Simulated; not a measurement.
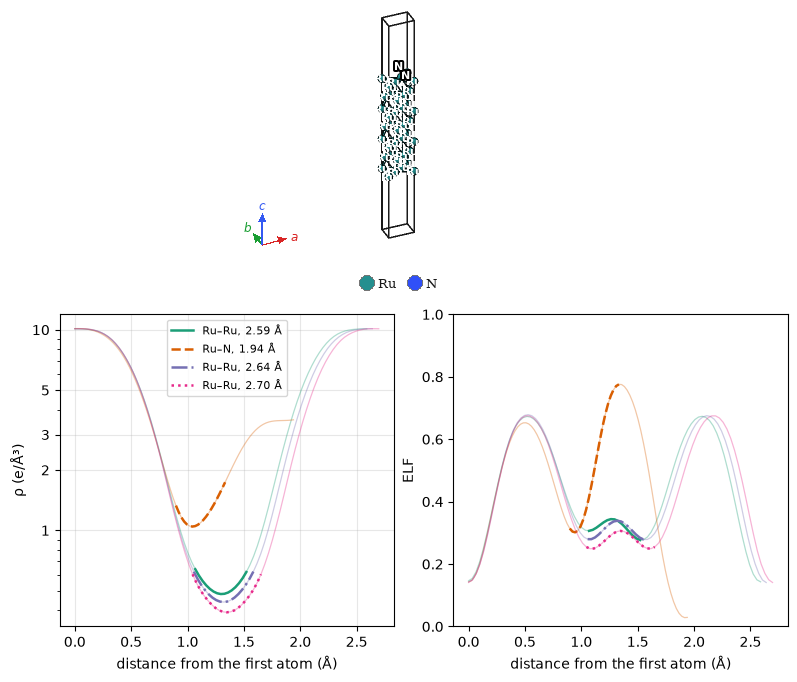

*Ru21N (slab). Valence electron density and electron localisation function along straight lines between neighbouring atoms. Thin, pale parts lie inside the atomic spheres. The structure is drawn too.*

Computed without spin polarisation.

Theory: DFT PBE, scalar-relativistic, plane waves, PAW.

Core electrons are frozen (PAW), and the valence fields are smoothed inside the atomic spheres.

Question: What can be read from the curves?

Answer: Ru–Ru (2.59 Å): ρ is about 0.48 e/Å³ halfway; the ELF is about 0.35 at the midpoint.
Ru–N (1.94 Å): ρ at the midpoint is about 1.1 e/Å³; the ELF peaks at about 0.80 in the valence shell of N, 0.6 Å from its nucleus, and drops to about 0.30 between the two atoms.
Ru–Ru (2.64 Å): the density is about 0.44 e/Å³ at the midpoint; the ELF is about 0.35 at the midpoint.
Ru–Ru (2.70 Å): ρ at the midpoint is about 0.39 e/Å³; the ELF is about 0.30 at the midpoint.

Time and hardware: the PBE relaxation behind this (22 atoms in its input) took 4.4 min on 4 threads of Intel Xeon Platinum 8375C (Ice Lake), with a peak memory of 3.3 GiB. The host was shared, and the program was a development build.
